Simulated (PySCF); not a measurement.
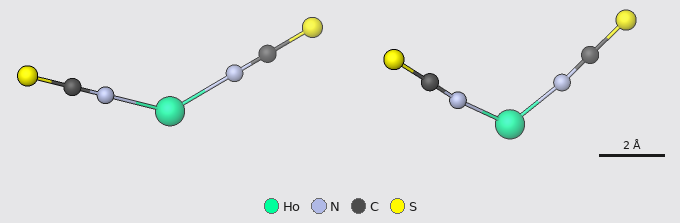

Two geometries of HoC₂N₂S₂ (charge +1), drawn at one scale. One is the start of a relaxation, the other its converged end. Style: ball-and-stick. Shown at a tilt.

Method: RKS PBE0, Ho lcecp-1-SVP with ECP56, N def2-SVP, C def2-SVP, S def2-SVP; non-relativistic Hamiltonian with scalar-relativistic core potentials; density fitting (PySCF). Set-up: symmetry kept (C2v).

**Which of the two is the end point?**

The right one is the relaxed one. The largest moves after the best rigid fit, 0.96 Å, are those of S atoms. Largest moves by element: S 0.96 Å, C 0.58 Å, N 0.48 Å, Ho 0.46 Å. Near-neighbour distances that change, for instance: Ho–N 2.320 → 2.063 Å, C–S 1.610 → 1.554 Å, C–N 1.190 → 1.221 Å. Among the angles between lasting bonds that change: N–Ho–N 131.8° → 111.8°, Ho–N–C 180.0° → 173.0°. After 15 geometry steps the energy has fallen by 114.3 kJ/mol. Largest force component: 4.7 eV/Å at the start, 0.009 eV/Å at the end. Cost: 87 s on 2 threads of Arm Neoverse V2 (shared host), peak memory 0.96 GiB.
